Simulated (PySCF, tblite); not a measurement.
# C₄H₁₀GeS₂: geometry, infrared bands and NMR shifts

Aim: predict the infrared bands and NMR shifts of C₄H₁₀GeS₂ (`CC(=S)C[CH2][GeH2][SH]`).

The runs use tblite 0.8.0 and PySCF 2.14.0, with density-fitted response routines of our own; the level of theory stands in each step. All values are computed, except where a source is named. Atoms are numbered from 0 throughout.

## 1. The molecule as given

17 atoms, charge 0, multiplicity 1; geometry from: force field or distance geometry start.

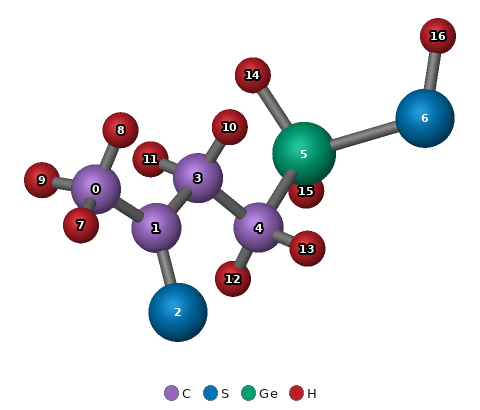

The starting geometry (carbon purple, sulfur blue, germanium teal, hydrogen red), atoms numbered.

## 2. Optimising the geometry with GFN2-xTB

What the job is given:

```
{"job": {"kind": "relax", "xc": "GFN2-xTB", "basis": "xTB"}, "charge": 0, "multiplicity": 1}
C     -2.741200     1.033400     0.377100
C     -1.756600    -0.070000     0.433500
S     -2.081900    -1.358800     1.040600
C     -0.369400     0.154400    -0.128900
C      0.499200    -1.075700     0.038100
Ge     2.211400    -0.590600    -0.749100
S      3.631100    -0.171400     0.906300
H     -3.616900     0.871700     1.038500
H     -2.200000     1.954800     0.653000
H     -3.051900     1.100100    -0.695800
H      0.122600     0.997600     0.385100
H     -0.519400     0.337300    -1.192100
H      0.123600    -1.971400    -0.470900
H      0.665200    -1.305100     1.106900
H      2.036900     0.759700    -1.517400
H      2.727200    -1.682300    -1.702100
H      4.313100     1.028400     0.766200
```

The run is started by

```
OMP_NUM_THREADS=1 python probes_run.py task.json out
```

The driver reads the jobs from task.json and runs them one after another.

Standard output:

```text
step      E/eV     max force
  0    -599.58979   11.149
  1    -600.04745    6.057
  2    -600.39958    3.086
  3    -600.54309    1.795
  4    -600.59181    0.847
  5    -600.66196    0.402
  6    -600.68022    0.437
  7    -600.69697    0.377
  8    -600.71619    0.277
  9    -600.73446    0.350
 10    -600.74979    0.298
 11    -600.76037    0.235
 12    -600.76688    0.162
 13    -600.77101    0.141
 14    -600.77435    0.143
 15    -600.77741    0.124
 16    -600.77992    0.103
 17    -600.78188    0.114
 18    -600.78351    0.110
 19    -600.78479    0.087
 20    -600.78571    0.066
 21    -600.78637    0.073
 22    -600.78696    0.086
 23    -600.78764    0.081
 24    -600.78842    0.070
 25    -600.78927    0.078
 26    -600.79017    0.075
 27    -600.79113    0.083
 28    -600.79221    0.089
 29    -600.79345    0.080
 30    -600.79489    0.130
 31    -600.79667    0.158
 32    -600.79880    0.141
 33    -600.80123    0.108
 34    -600.80393    0.118
 35    -600.80656    0.136
 36    -600.80862    0.107
 37    -600.81022    0.094
 38    -600.80995    0.285
 39    -600.81267    0.115
 40    -600.81398    0.103
 41    -600.81901    0.186
 42    -600.82107    0.139
 43    -600.82428    0.135
 44    -600.82689    0.251
 45    -600.82956    0.172
 46    -600.83110    0.097
 47    -600.83333    0.150
 48    -600.83470    0.089
 49    -600.83699    0.090
 50    -600.83882    0.086
 51    -600.84046    0.072
 52    -600.84178    0.074
 53    -600.84295    0.072
 54    -600.84376    0.058
 55    -600.84428    0.103
 56    -600.84501    0.069
 57    -600.84637    0.074
 58    -600.84745    0.054
 59    -600.84801    0.052
 60    -600.84834    0.054
 61    -600.84871    0.064
 62    -600.84904    0.047
 63    -600.84935    0.056
 64    -600.84966    0.042
 65    -600.85001    0.048
 66    -600.85046    0.045
 67    -600.85104    0.063
 68    -600.85156    0.067
 69    -600.85200    0.047
 70    -600.85239    0.042
 71    -600.85273    0.057
 72    -600.85318    0.072
 73    -600.85389    0.086
 74    -600.85468    0.079
 75    -600.85535    0.062
 76    -600.85578    0.123
 77    -600.85624    0.080
 78    -600.85664    0.045
 79    -600.85721    0.036
 80    -600.85766    0.056
 81    -600.85824    0.056
 82    -600.85864    0.062
 83    -600.85892    0.043
 84    -600.85923    0.060
 85    -600.85956    0.071
 86    -600.86021    0.062
 87    -600.86063    0.041
 88    -600.86114    0.041
 89    -600.86141    0.047
 90    -600.86167    0.051
 91    -600.86191    0.051
 92    -600.86218    0.051
 93    -600.86240    0.050
 94    -600.86259    0.049
 95    -600.86279    0.038
 96    -600.86306    0.053
 97    -600.86334    0.056
 98    -600.86375    0.044
 99    -600.86428    0.079
100    -600.86463    0.091
101    -600.86519    0.097
102    -600.86601    0.083
103    -600.86705    0.084
104    -600.86808    0.088
105    -600.86945    0.069
106    -600.87018    0.074
107    -600.87083    0.069
108    -600.87121    0.115
109    -600.87193    0.059
110    -600.87293    0.076
111    -600.87413    0.067
112    -600.87475    0.047
113    -600.87509    0.062
114    -600.87535    0.039
115    -600.87563    0.021
116    -600.87572    0.019
117    -600.87580    0.019
118    -600.87588    0.017
119    -600.87596    0.016
120    -600.87603    0.018
121    -600.87609    0.018
122    -600.87616    0.023
123    -600.87624    0.018
124    -600.87630    0.020
125    -600.87635    0.020
126    -600.87638    0.019
127    -600.87642    0.015
128    -600.87647    0.016
129    -600.87651    0.013
130    -600.87654    0.014
131    -600.87657    0.016
132    -600.87662    0.018
133    -600.87669    0.021
134    -600.87679    0.025
135    -600.87691    0.029
136    -600.87708    0.029
137    -600.87728    0.032
138    -600.87743    0.022
139    -600.87751    0.018
140    -600.87756    0.016
141    -600.87763    0.020
142    -600.87769    0.016
143    -600.87774    0.012
144    -600.87777    0.013
145    -600.87780    0.013
146    -600.87784    0.014
147    -600.87788    0.016
148    -600.87792    0.015
149    -600.87796    0.017
150    -600.87801    0.017
151    -600.87809    0.023
152    -600.87820    0.031
153    -600.87829    0.029
154    -600.87835    0.019
155    -600.87840    0.019
156    -600.87844    0.020
157    -600.87853    0.026
158    -600.87872    0.043
159    -600.87893    0.053
160    -600.87918    0.036
161    -600.87932    0.021
162    -600.87939    0.019
163    -600.87943    0.015
164    -600.87945    0.014
165    -600.87947    0.010
166    -600.87949    0.009
```

The steps of the relaxation: (not every step is listed)

| step | energy from step 0 (eV) | largest force (eV/Å) |
| --- | --- | --- |
| 0 | 0.0000 | 11.1493 |
| 1 | -0.4577 | 6.0575 |
| 2 | -0.8098 | 3.0855 |
| 3 | -0.9533 | 1.7951 |
| 4 | -1.0020 | 0.8475 |
| 5 | -1.0722 | 0.4022 |
| 6 | -1.0904 | 0.4375 |
| 7 | -1.1072 | 0.3768 |
| 8 | -1.1264 | 0.2770 |
| 23 | -1.1979 | 0.0808 |
| 38 | -1.2202 | 0.2854 |
| 53 | -1.2532 | 0.0724 |
| 68 | -1.2618 | 0.0668 |
| 83 | -1.2691 | 0.0428 |
| 98 | -1.2740 | 0.0439 |
| 113 | -1.2853 | 0.0618 |
| 128 | -1.2867 | 0.0159 |
| 143 | -1.2880 | 0.0119 |
| 158 | -1.2889 | 0.0434 |
| 161 | -1.2895 | 0.0205 |
| 162 | -1.2896 | 0.0194 |
| 163 | -1.2896 | 0.0154 |
| 164 | -1.2897 | 0.0137 |
| 165 | -1.2897 | 0.0100 |
| 166 | -1.2897 | 0.0094 |

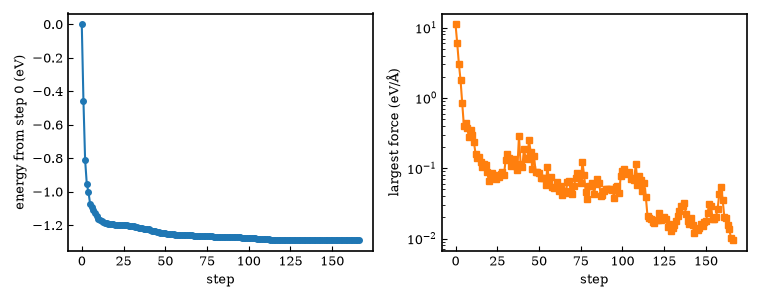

Energy and largest force along the relaxation.

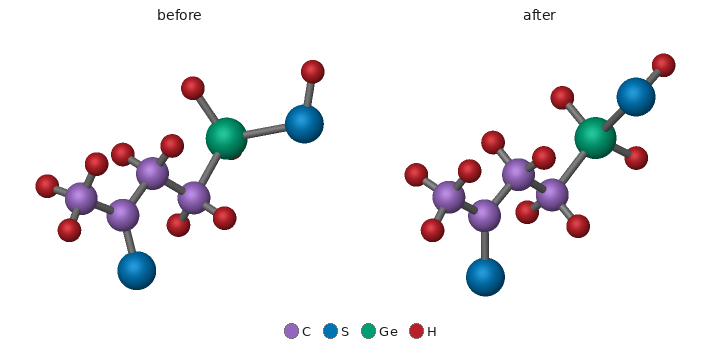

The geometry before (left) and after (right).

Close pairs (by a distance rule), those that changed most:

| bond | before (Å) | after (Å) | change (Å) |
| --- | --- | --- | --- |
| C1–S2 | 1.461 | 1.624 | +0.163 |
| S6–H16 | 1.387 | 1.324 | -0.064 |
| Ge5–H14 | 1.563 | 1.518 | -0.046 |
| C4–Ge5 | 1.946 | 1.979 | +0.034 |
| C0–H9 | 1.119 | 1.091 | -0.027 |
| Ge5–H15 | 1.538 | 1.513 | -0.025 |
| C0–H7 | 1.109 | 1.087 | -0.023 |
| C1–C3 | 1.514 | 1.495 | -0.019 |

The end geometry stands in the next job.

## 3. Harmonic vibrations with GFN2-xTB

What the job is given:

```
{"job": {"kind": "ir", "xc": "GFN2-xTB", "basis": "xTB"}, "charge": 0, "multiplicity": 1}
C     -2.689255     1.080515     0.514479
C     -1.800972    -0.111632     0.403122
S     -2.362120    -1.610871     0.676023
C     -0.383099     0.157810     0.012947
C      0.467952    -1.092804    -0.155436
Ge     2.322914    -0.647876    -0.683976
S      3.053856     0.913843     0.710624
H     -3.620379     0.820833     1.011032
H     -2.194557     1.886219     1.055706
H     -2.924642     1.452898    -0.484168
H      0.060669     0.803914     0.780450
H     -0.387434     0.741232    -0.915900
H      0.021957    -1.747895    -0.905079
H      0.486426    -1.651753     0.782250
H      2.401986    -0.092352    -2.094028
H      3.259916    -1.834946    -0.631562
H      4.279785     0.944895     0.212530
```

Standard output:

```text
mode    cm-1     km/mol
  1      23.0      4.90
  2      46.7      1.83
  3      62.2      0.32
  4      83.6      1.97
  5     101.8      4.21
  6     137.1     32.44
  7     138.1      0.73
  8     192.3      6.24
  9     340.1      6.99
 10     384.7     31.79
 11     395.8      3.03
 12     415.6     37.48
 13     428.7     14.25
 14     574.7      5.72
 15     616.9    154.93
 16     664.6     85.39
 17     693.7     76.24
 18     713.5    148.50
 19     766.2      9.70
 20     830.8    252.69
 21     855.6     35.05
 22     966.6      4.76
 23     970.8      1.39
 24    1080.8     11.08
 25    1093.0     21.94
 26    1154.1      3.23
 27    1199.1     68.95
 28    1243.0      4.01
 29    1274.0    103.53
 30    1334.4     26.78
 31    1384.1     22.76
 32    1428.1      5.21
 33    1450.7      3.74
 34    1458.0      6.58
 35    1460.5      2.23
 36    1858.0    261.78
 37    1923.4    488.78
 38    2449.8    101.20
 39    2899.7     11.73
 40    2922.7     17.28
 41    2958.8     26.19
 42    2974.5     13.09
 43    2982.9      6.41
 44    3011.7     10.10
 45    3053.4     11.77
```

Which atoms move in the most intense modes:

| cm⁻¹ | km/mol | atoms |
| --- | --- | --- |
| 617 | 154.9 | H14 26 %, H15 24 %, H16 22 %, C4 10 % |
| 665 | 85.4 | C4 50 % |
| 714 | 148.5 | H12 19 %, H13 18 %, H14 15 %, H10 13 % |
| 831 | 252.7 | H15 49 %, H14 47 % |
| 1274 | 103.5 | C1 52 %, C3 17 % |
| 1858 | 261.8 | H14 69 %, H15 30 % |
| 1923 | 488.8 | H15 69 %, H14 29 % |
| 2450 | 101.2 | H16 97 % |

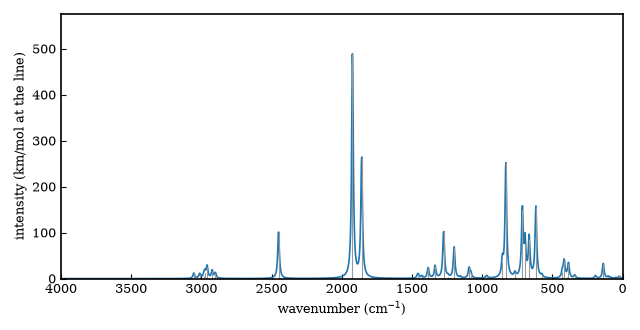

The infrared spectrum from these modes, unscaled. Lines are broadened to a width of 14 cm⁻¹ (Lorentzian).

## 4. Nuclear shieldings: PBE0/pcSseg-1

The job, as its differences from that of step 3:

```diff
@@ -1,2 +1,2 @@
-{"job": {"kind": "ir", "xc": "GFN2-xTB", "basis": "xTB"}, "charge": 0, "multiplicity": 1}
+{"job": {"kind": "nmr", "xc": "PBE0", "basis": "pcSseg-1"}, "charge": 0, "multiplicity": 1}
 C     -2.689255     1.080515     0.514479
```

Method: GIAO PBE0/pcSseg-1 NMR shielding, non-relativistic, gas phase.

Standard output:

```text
coarse grid: 65488 points
cycle   1  E = -3030.7315950265  dE = -2.163e-02  |g| = 9.498e-01  |ddm| = 3.907e+00
cycle   2  E = -3030.6586650200  dE =  7.293e-02  |g| = 1.080e+00  |ddm| = 1.450e+00
cycle   3  E = -3030.8167036553  dE = -1.580e-01  |g| = 2.189e-01  |ddm| = 1.065e+00
cycle   4  E = -3030.8271254094  dE = -1.042e-02  |g| = 1.032e-01  |ddm| = 3.585e-01
cycle   5  E = -3030.8298003231  dE = -2.675e-03  |g| = 1.315e-02  |ddm| = 1.361e-01
cycle   6  E = -3030.8298466478  dE = -4.632e-05  |g| = 3.455e-03  |ddm| = 1.772e-02
cycle   7  E = -3030.8298492016  dE = -2.554e-06  |g| = 1.003e-03  |ddm| = 3.889e-03
final grid: 135088 points
cycle   8  E = -3030.8297422270  dE =  1.459e-07  |g| = 1.400e-03  |ddm| = 3.454e-03
cycle   9  E = -3030.8297414438  dE =  7.832e-07  |g| = 2.253e-03  |ddm| = 4.114e-03
cycle  10  E = -3030.8297427180  dE = -1.274e-06  |g| = 3.812e-04  |ddm| = 2.696e-03
cycle  11  E = -3030.8297427581  dE = -4.007e-08  |g| = 4.753e-05  |ddm| = 4.851e-04
cycle  12  E = -3030.8297427586  dE = -5.321e-10  |g| = 6.035e-06  |ddm| = 6.207e-05
converged SCF energy = -3030.8297427586

GIAO shielding tensors (ppm)
atom      isotropic    diamagn.    paramagn.     s11        s22        s33       span
  0 C      143.440     246.704    -103.264    119.895    125.109    185.315     65.420
  1 C      -89.530     258.393    -347.924   -262.056   -144.478    137.942    399.998
  2 S     -455.698    1057.423   -1513.121  -1675.545   -381.564    690.016   2365.561
  3 C      138.010     252.458    -114.448    109.589    136.192    168.248     58.658
  4 C      169.162     250.805     -81.643    161.209    169.082    177.193     15.984
  5 Ge    1413.181    2754.796   -1341.615   1342.209   1375.667   1521.668    179.459
  6 S      798.033    1057.162    -259.129    679.537    727.476    987.088    307.551
  7 H       28.254      28.228       0.026     23.983     28.370     32.410      8.427
  8 H       28.643      28.956      -0.313     24.732     29.332     31.865      7.133
  9 H       28.796      28.029       0.767     25.546     27.952     32.891      7.346
 10 H       28.754      33.326      -4.571     21.926     31.207     33.130     11.203
 11 H       28.644      33.565      -4.921     23.319     28.944     33.670     10.351
 12 H       30.242      31.357      -1.115     24.241     29.650     36.836     12.595
 13 H       29.919      31.235      -1.316     23.814     30.056     35.887     12.073
 14 H       26.764      29.018      -2.254     20.124     21.856     38.312     18.188
 15 H       26.709      28.261      -1.552     19.448     21.740     38.939     19.491
 16 H       32.002      28.528       3.474     22.727     27.522     45.757     23.030
```

Wall time 73 s (1 thread of Arm Neoverse N1, shared host); peak memory 0.94 GiB.

The references, computed at this level on geometries of the same kind, shield at (ppm): ¹H TMS 31.72, ¹³C TMS 186.9, ³³S CS2 504, ⁷³Ge GeMe4 1331. Their shielding less the atom's gives the shift. The references are single molecules in the gas phase. Atoms listed in one row are averaged.

| atoms | environment | σ (ppm) | δ (ppm) |
| --- | --- | --- | --- |
| C1 | thiocarbonyl carbon | -89.5 | 276.5 |
| C3 | sp3 CH2 | 138.0 | 48.9 |
| C0 | methyl carbon | 143.4 | 43.5 |
| C4 | sp3 CH2 bonded to Ge | 169.2 | 17.8 |
| H14, H15 | hydrogen on a germanium bonded to C, S | 26.74 | 4.98 |
| H7, H8, H9 | hydrogen on a methyl carbon | 28.56 | 3.15 |
| H10, H11 | hydrogen on an sp3 CH2 | 28.70 | 3.02 |
| H12, H13 | hydrogen on an sp3 CH2 bonded to Ge | 30.08 | 1.64 |
| H16 | hydrogen on a sulfur bonded to Ge | 32.00 | -0.28 |
| S2 | thione sulfur | -456 | 959 |
| S6 | sulfur bonded to Ge, H | 798 | -294 |
| Ge5 | germanium bonded to C, S, 2 H | 1413 | -82 |

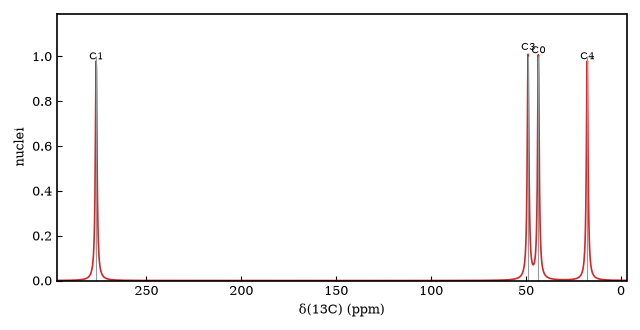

¹³C lines at the computed shifts, without couplings. Lines are broadened to a width of 1 ppm (Lorentzian).

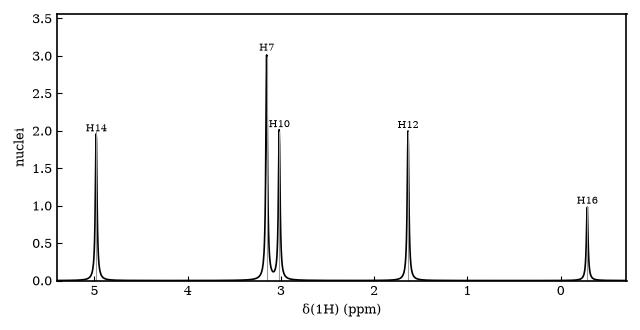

¹H lines at the computed shifts, without couplings. Lines are broadened to a width of 0.02 ppm (Lorentzian).

Charges from the same density, by scheme (e):

| atoms | Mulliken | IAO | Hirshfeld | ESP fit |
| --- | --- | --- | --- | --- |
| C0 | -0.15 | -0.44 | -0.12 | -0.53 |
| C1 | -0.38 | -0.01 | 0.07 | 0.27 |
| S2 | -0.05 | -0.09 | -0.10 | -0.26 |
| C3 | -0.16 | -0.27 | -0.07 | -0.11 |
| C4 | -0.49 | -0.49 | -0.15 | 0.20 |
| Ge5 | 0.32 | 0.58 | 0.32 | 0.06 |
| S6 | -0.33 | -0.33 | -0.16 | -0.44 |

Hirshfeld charges:

C0 -0.12; C1 0.07; S2 -0.10; C3 -0.07; C4 -0.15; Ge5 0.32; S6 -0.16; H7 0.05; H8 0.05; H9 0.06; H10 0.05; H11 0.05; H12 0.03; H13 0.03; H14 -0.08; H15 -0.07; H16 0.05

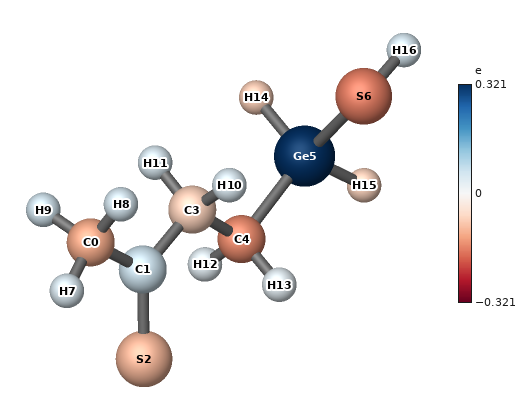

Hirshfeld charges, as colours on the atoms.

Mayer bond orders: C0–C1 1.03, C1–S2 1.92, C1–C3 0.97, C3–C4 1.03, C4–Ge5 0.96, Ge5–S6 1.05.

## 5. What came out

| quantity | value |
| --- | --- |
| strongest single infrared mode (GFN2-xTB) | 1923 cm⁻¹, 489 km/mol |
| zero-point energy (GFN2-xTB) | 75.8 kcal/mol |
| ¹³C shifts against TMS (PBE0/pcSseg-1) | 276.5, 48.9, 43.5, 17.8 ppm |
| ¹H shifts against TMS (PBE0/pcSseg-1, means over atoms taken as alike) | 4.98, 3.15, 3.02, 1.64, -0.28 ppm |
| ³³S shifts against CS2 (PBE0/pcSseg-1) | 959, -294 ppm |
| ⁷³Ge shifts against GeMe4 (PBE0/pcSseg-1) | -82 ppm |

In words: Relaxing lowered the energy by 1.290 eV in 166 steps; the close pair that moved most is C1–S2, from 1.461 to 1.624 Å. No mode is imaginary among the 45: a minimum at this level. The strongest single mode, at 1923 cm⁻¹, moves mainly H15. Unscaled tight-binding wavenumbers are off by several per cent, some by more. Its intensities can rank the bands wrongly. The most deshielded carbon is C1 (thiocarbonyl carbon), at 276.5 ppm: low-lying n→π* states of the double bond to the heteroatom give a large paramagnetic term (-348 ppm). At PBE0/pcSseg-1: The largest span, 2366 ppm, is at S2, where the paramagnetic term is -1513 ppm. Spin-orbit coupling is left out, which matters for shieldings and couplings at and beside the heavy atoms.
